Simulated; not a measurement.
Input

```
crystal:
  periodic: [false, false, false]
  atoms:
    - symbol: C
      position_ang: [1.053460, 1.469925, -1.296022]
    - symbol: C
      position_ang: [1.458588, 2.629695, -1.163586]
    - symbol: C
      position_ang: [-0.556568, 0.551184, 2.082416]
    - symbol: C
      position_ang: [-1.124770, -0.015867, 3.021743]
    - symbol: C
      position_ang: [-0.497487, -2.020816, -0.786615]
    - symbol: C
      position_ang: [-0.333440, -2.613981, -1.858053]
    - symbol: Li
      position_ang: [0.456260, -0.410136, -1.666801]
    - symbol: Li
      position_ang: [0.382276, 1.605804, 0.655834]
    - symbol: Li
      position_ang: [-0.839593, -1.195243, 1.010655]
    - symbol: H
      position_ang: [1.837465, 3.637739, -1.120324]
    - symbol: H
      position_ang: [-1.610638, -0.446377, 3.882072]
    - symbol: H
      position_ang: [-0.225544, -3.191928, -2.761329]
basis:
  gaussian:
    orbitals: def2-SVPD
hamiltonian:
  xc: pbe0
output:
  forces: true
  orbitals: {seedname: orbitals}
```

Command:

```sh
dft run input.yaml --threads 2 --pin off --max-ram 4350MiB --events-out events.jsonl --progress --plain --runs-dir runs
```

Geometry: B3LYP-D3(BJ)/def2-SVP.

Computed with isolated molecule in a Gaussian basis; Kohn-Sham density functional theory, functional PBE0.

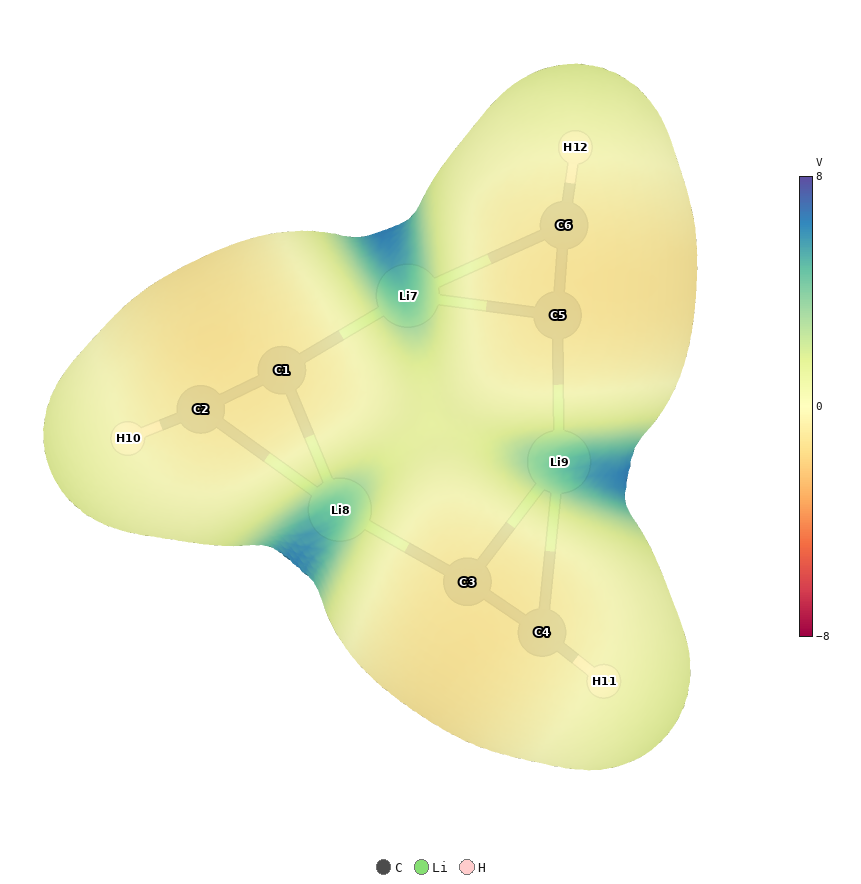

C₆H₃Li₃. The electrostatic potential painted on the density surface at 0.002 e/bohr³, seen across its widest extent; the colour scale runs from red (negative) to blue (positive).

Question: Which sites attract a positive test charge, and which a negative one?

Answer: A positive charge is drawn to the negative regions and a negative charge to the positive ones. The most negative region (about −1.2 V, or −28 kcal/mol for a unit charge) lies over the π face of the C atoms, the most positive (about +6.3 V, or +145 kcal/mol for a unit charge) over Li7, Li8 and Li9.

Timing: the run behind this (12 atoms in its input) took 5.4 s on 2 threads of Intel Xeon Platinum 8488C (Sapphire Rapids). The host was shared with other jobs. The program was a development build.
